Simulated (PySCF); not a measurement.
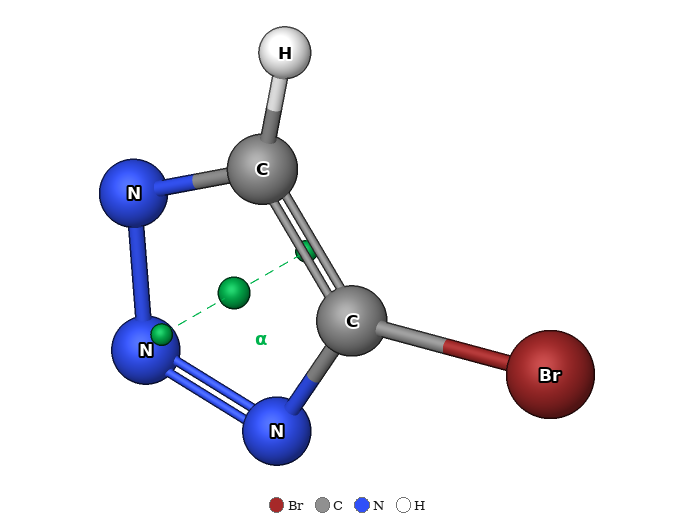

The small points mark where nucleus-independent chemical shifts (NICS) were computed: at the centre of each lettered ring and 1 Å above and below it. Charge −1, singlet. Computed geometry: GFN2-xTB optimisation. No frequency run is at hand to confirm it as a minimum. Level of theory: GIAO PBE0/pcSseg-1 NMR shielding, non-relativistic, gas phase (PySCF 2.14.0).

Give NICS(0), NICS(1) and the out-of-plane component NICS(1)zz for each ring (means of the two sides).

```
ring  members  NICS(0)  NICS(1)  NICS(1)zz
   α     C2N3    −12.3    −13.7      −34.9
```

Values in ppm.

Question: What do the values say about the ring currents?

Answer: Ring α: diatropic, as in an aromatic ring. NICS is one index among several.

The geometry is semi-empirical. Around Br such bond lengths and angles can be off by a tenth of an ångström or more and by several degrees, and values that hang on the shape move with them.

The PBE0/pcSseg-1 NMR shielding run behind this (7 atoms in its input) took 18 s on one thread of Arm Neoverse V1, with a peak memory of 0.59 GiB. The host was shared with other jobs, which can slow a run.
